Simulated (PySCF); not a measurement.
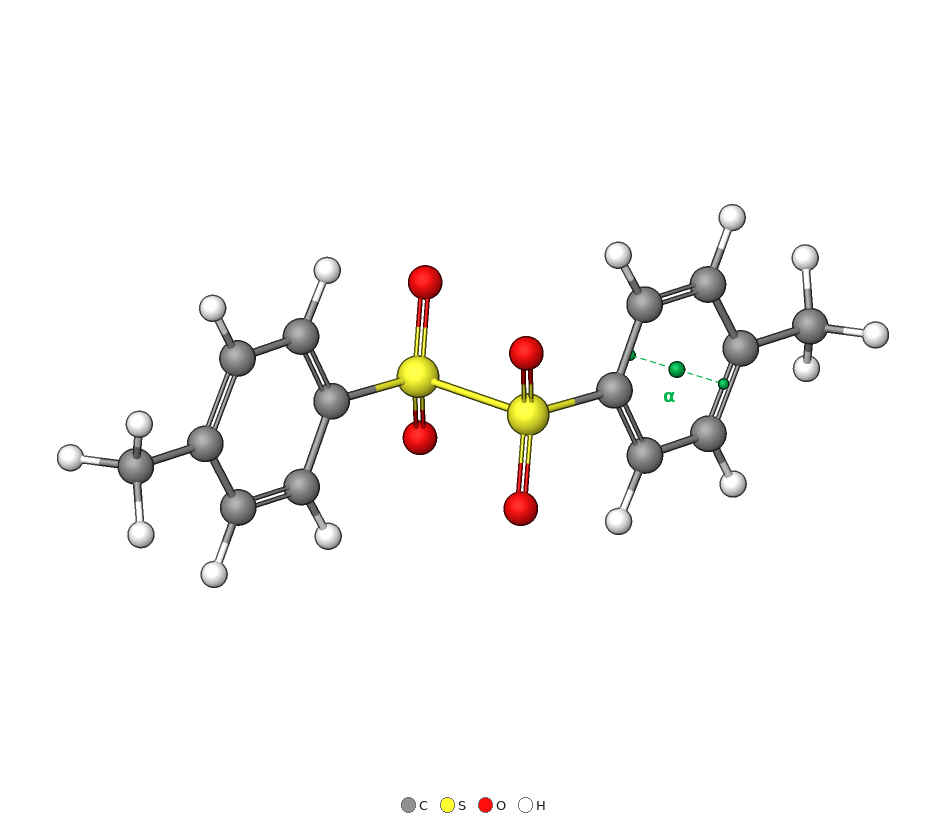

The small points mark where nucleus-independent chemical shifts (NICS) were computed: at the centre of each lettered ring and 1 Å above and below it. The computed structure is the end point of a PBE0-D3(BJ)/def2-SVP optimisation. No frequency run is at hand to confirm it as a minimum. Method: GIAO PBE0/pcSseg-1 NMR shielding, non-relativistic, IEF-PCM chloroform (PySCF 2.14.0).

Give NICS(0), NICS(1) and the out-of-plane component NICS(1)zz for each ring (means of the two sides).

```tsv
ring	members	NICS(0)	NICS(1)	NICS(1)zz
α	C6	−8.7	−11.1	−26.7
```

Values in ppm.

What do the values say about the ring currents?

Answer. Ring α: diatropic, as in an aromatic ring. NICS is one index among several.

Run time: the PBE0/pcSseg-1 NMR shielding run behind this (34 atoms in its input) needed 48 s on 4 threads of Arm Neoverse N1, with a peak memory of 2.2 GiB. The host was shared, so the time is rough.
